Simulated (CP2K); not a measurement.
**HF/3-21G run of SiO2 (silicon dioxide molecule)**

What is the energy change on altering one bond length of SiO2 (silicon dioxide molecule) at HF/3-21G? 

The calculation is run with CP2K 2026.2.

9 further runs of the same task are left out: 7 that didn't finish, 2 set aside as unsound or not needed.

## Step 1: Starting point

The species is SiO2 (3 atoms), meant as a singlet with charge 0. As SMILES, `O=[Si]=O`. Geometry: relaxed at PBE0-D4/def2-TZVP.

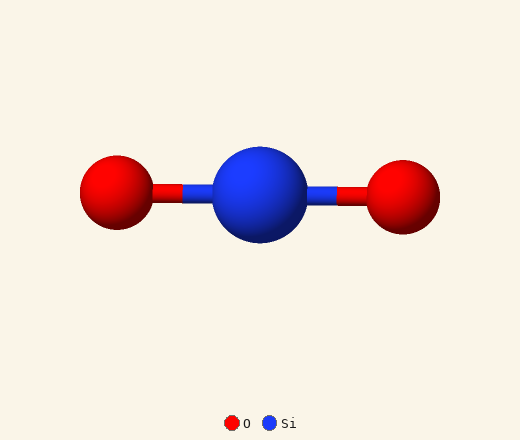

Viewed from a chosen angle; oxygen red, silicon blue.

## Step 2: A single-point energy at HF/3-21G

mol.inp reads:

```
&GLOBAL
 PROJECT mol
 RUN_TYPE ENERGY
 PRINT_LEVEL MEDIUM
&END

&FORCE_EVAL
 METHOD Quickstep
 &DFT
  BASIS_SET_FILE_NAME ./3_21g.basis
  POTENTIAL_FILE_NAME POTENTIAL
  CHARGE 0
  MULTIPLICITY 1
  &QS
   METHOD GAPW
   EPS_DEFAULT 1.0E-10
  &END
  &MGRID
   CUTOFF 280
   REL_CUTOFF 50
   NGRIDS 4
  &END
  &POISSON
   PERIODIC NONE
   POISSON_SOLVER MULTIPOLE
  &END
  &SCF
   SCF_GUESS ATOMIC
   EPS_SCF 1.0E-07
   MAX_SCF 150
   ADDED_MOS 10
   &DIAGONALIZATION
    ALGORITHM STANDARD
   &END
   &MIXING
    METHOD DIRECT_P_MIXING
    ALPHA 0.4
   &END
  &END
  &XC
   &XC_FUNCTIONAL NONE
   &END
   &HF
    FRACTION 1
    &SCREENING
     EPS_SCHWARZ 1.0E-10
     SCREEN_ON_INITIAL_P F
    &END
    &INTERACTION_POTENTIAL
     POTENTIAL_TYPE COULOMB
    &END
    &MEMORY
     MAX_MEMORY 1050
    &END
   &END
  &END
  &PRINT
   &MOMENTS
    PERIODIC F
    REFERENCE COM
    MAX_MOMENT 1
   &END
   &MO ON
    ENERGIES T
    OCCUPATION_NUMBERS T
    NDIGITS 6
    &EACH
     QS_SCF 0
    &END
    ADD_LAST NUMERIC
   &END
   &LOWDIN ON
   &END
   &HIRSHFELD OFF
   &END
   &MO_MOLDEN ON
    NDIGITS 8
   &END
  &END
 &END
 &SUBSYS
  &CELL
   ABC [angstrom] 8.4 9.5 8
   PERIODIC NONE
  &END
  &COORD
   UNIT bohr
   O      1.3185186     2.3236072     0.9803143
   Si    -0.0000189     0.0000000     0.0000000
   O     -1.3185186    -2.3236261    -0.9803143
  &END
  &TOPOLOGY
   &CENTER_COORDINATES
   &END
  &END
  &KIND O
   BASIS_SET 3-21G
   POTENTIAL ALL
   LEBEDEV_GRID 194
   RADIAL_GRID 100
  &END
  &KIND Si
   BASIS_SET 3-21G
   POTENTIAL ALL
   LEBEDEV_GRID 194
   RADIAL_GRID 100
  &END
 &END
&END
```

Started as:

```
$ OMP_NUM_THREADS=1 cp2k.psmp -i mol.inp > mol.out 2>&1
```

Output:

```text
CP2K| version string:                                       CP2K version 2026.2
[...]
 GLOBAL| Method name                                                        CP2K
[...]
 GLOBAL| Run type                                                         ENERGY
[...]
 DFT| Spin restricted Kohn-Sham (RKS) calculation                            RKS
 DFT| Multiplicity                                                             1
[...]
 DFT| Charge                                                                   0
[...]
 QS| Method:                                                                GAPW
[...]
 QS| Density cutoff [a.u.]:                                                140.0
[...]
 QS| Relative density cutoff [a.u.]:                                        25.0
[...]
                             - Atoms:                                          3
[...]
                             - Spherical basis functions:                     31
[...]
 Number of electrons:                                                         30
[...]
     1 P_Mix/Diag. 0.40E+00    0.4     0.67152190      -436.3463536830 -4.36E+02
[...]
    17 DIIS/Diag.  0.32E-07    0.1     0.00000001      -436.2210252819  5.68E-14
  *** SCF run converged in    17 steps ***
[...]
  Overlap energy of the core charge distribution:               0.00000136601874
  Self energy of the core charge distribution:               -271.48064770046466
  Core Hamiltonian energy:                                   -172.69773971670762
  Hartree energy:                                              45.61029163181665
  Exchange-correlation energy:                                  0.00000000000000
  Hartree-Fock Exchange energy:                               -36.85996075362313
[...]
                     Mulliken Population Analysis
 #  Atom  Element  Kind  Atomic population                           Net charge
       1     O        1          8.746998                             -0.746998
       2     Si       2         12.506003                              1.493997
       3     O        1          8.746999                             -0.746999
 # Total charge                             30.000000                  0.000000
[...]
  Dipole moment [Debye]
    X= -0.6455628E-04 Y=  0.3391322E-04 Z=  0.5734752E-06  Total=      0.0000729
 ENERGY| Total FORCE_EVAL ( QS ) energy [hartree]           -436.221025281884010
[...]
```

Run time: 3.6 s. Hardware: 1 thread of Arm Neoverse V1, shared host; peak memory 0.37 GiB.

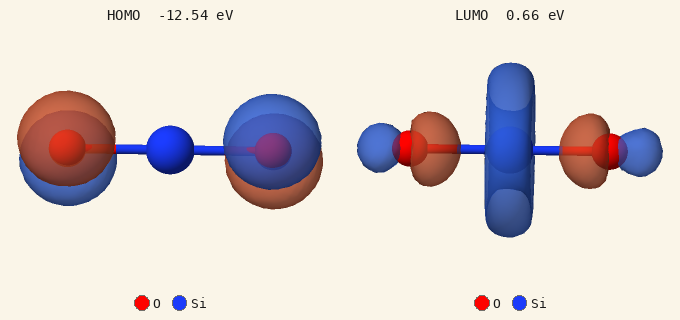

Frontier orbitals of this run, surfaces at ±0.2 Å^-3/2.

## Step 3: The distorted shape

molecule.xyz reads:

```xyz
3

O      0.907039     1.598457     0.674378
Si    -0.000010     0.000000     0.000000
O     -0.697730    -1.229610    -0.518760
```

molecule.inp reads:

```
&GLOBAL
 PROJECT_NAME molecule
 RUN_TYPE ENERGY
 PRINT_LEVEL MEDIUM
&END

&FORCE_EVAL
 METHOD QUICKSTEP
 &DFT
  BASIS_SET_FILE_NAME ./3_21g.basis
  POTENTIAL_FILE_NAME POTENTIAL
  &QS
   METHOD GAPW
   EPS_DEFAULT 1.0E-10
  &END
  &MGRID
   CUTOFF 280
   REL_CUTOFF 50
   NGRIDS 4
  &END
  &POISSON
   PERIODIC NONE
   POISSON_SOLVER MULTIPOLE
  &END
  &SCF
   SCF_GUESS ATOMIC
   EPS_SCF 1.0E-07
   MAX_SCF 150
   ADDED_MOS 5
   &DIAGONALIZATION
    ALGORITHM STANDARD
   &END
   &MIXING
    METHOD DIRECT_P_MIXING
    ALPHA 0.4
   &END
  &END
  &XC
   &XC_FUNCTIONAL NONE
   &END
   &HF
    FRACTION 1
    &SCREENING
     EPS_SCHWARZ 1.0E-10
    &END
    &MEMORY
     MAX_MEMORY 1050
    &END
   &END
  &END
  &PRINT
   &MOMENTS
    PERIODIC F
    REFERENCE COM
    MAX_MOMENT 1
   &END
   &MO ON
    ENERGIES T
    OCCUPATION_NUMBERS T
    NDIGITS 6
    &EACH
     QS_SCF 0
    &END
    ADD_LAST NUMERIC
   &END
   &LOWDIN ON
   &END
   &HIRSHFELD OFF
   &END
  &END
 &END
 &SUBSYS
  &CELL
   ABC 8.6 9.8 8.2
   PERIODIC NONE
  &END
  &TOPOLOGY
   COORD_FILE_NAME molecule.xyz
   COORD_FILE_FORMAT XYZ
   &CENTER_COORDINATES
   &END
  &END
  &KIND O
   BASIS_SET 3-21G
   POTENTIAL ALL
   LEBEDEV_GRID 194
   RADIAL_GRID 100
  &END
  &KIND Si
   BASIS_SET 3-21G
   POTENTIAL ALL
   LEBEDEV_GRID 194
   RADIAL_GRID 100
  &END
 &END
&END
```

Started as:

```
$ OMP_NUM_THREADS=1 cp2k.psmp molecule.inp > molecule.out
```

Output:

```text
CP2K| version string:                                       CP2K version 2026.2
[...]
 GLOBAL| Method name                                                        CP2K
[...]
 GLOBAL| Run type                                                         ENERGY
[...]
 DFT| Spin restricted Kohn-Sham (RKS) calculation                            RKS
 DFT| Multiplicity                                                             1
[...]
 DFT| Charge                                                                   0
[...]
 QS| Method:                                                                GAPW
[...]
 QS| Density cutoff [a.u.]:                                                140.0
[...]
 QS| Relative density cutoff [a.u.]:                                        25.0
[...]
                             - Atoms:                                          3
[...]
                             - Spherical basis functions:                     31
[...]
 Number of electrons:                                                         30
[...]
     1 P_Mix/Diag. 0.40E+00    0.4     0.55606565      -435.8510314599 -4.36E+02
[...]
    28 DIIS/Diag.  0.37E-06    0.2     0.00000005      -436.1626635122  1.14E-13
  *** SCF run converged in    28 steps ***
[...]
  Overlap energy of the core charge distribution:               0.00000068302442
  Self energy of the core charge distribution:               -271.48064770046466
  Core Hamiltonian energy:                                   -173.08135890989121
  Hartree energy:                                              45.96202291076521
  Exchange-correlation energy:                                  0.00000000000000
  Hartree-Fock Exchange energy:                               -36.69952250266985
[...]
                     Mulliken Population Analysis
 #  Atom  Element  Kind  Atomic population                           Net charge
       1     O        1          8.414549                             -0.414549
       2     Si       2         12.842496                              1.157504
       3     O        1          8.742955                             -0.742955
 # Total charge                             30.000000                 -0.000000
[...]
  Dipole moment [Debye]
    X=  0.1561304E+00 Y=  0.2814443E+00 Z=  0.1154635E+00  Total=      0.3419348
 ENERGY| Total FORCE_EVAL ( QS ) energy [hartree]           -436.162663512150857
[...]
```

Run time: 5.7 s. Hardware: 1 thread of Arm Neoverse V1, shared host; peak memory 0.4 GiB.

## Step 4: Outcome

At HF/3-21G:

| quantity | value |
| --- | --- |
| first shape: total energy | -436.22103 Eh |
| first shape: dipole moment | 0.00 D |
| first shape: HOMO energy | -12.54 eV |
| first shape: LUMO energy | 0.66 eV |
| first shape: HOMO–LUMO gap | 13.20 eV |
| distorted shape: total energy | -436.16266 Eh |
| distorted shape: dipole moment | 0.34 D |
| distorted shape: HOMO energy | -12.63 eV |
| distorted shape: LUMO energy | 0.94 eV |
| distorted shape: HOMO–LUMO gap | 13.58 eV |
| energy change with the O1–Si2 bond stretched from 1.506 to 1.958 Å | 1.588 eV |

**Reading.** With the O1–Si2 bond stretched from 1.506 to 1.958 Å the energy rises by 1.59 eV (37 kcal/mol). The first shape isn't relaxed at this level, so the change isn't measured from a minimum.
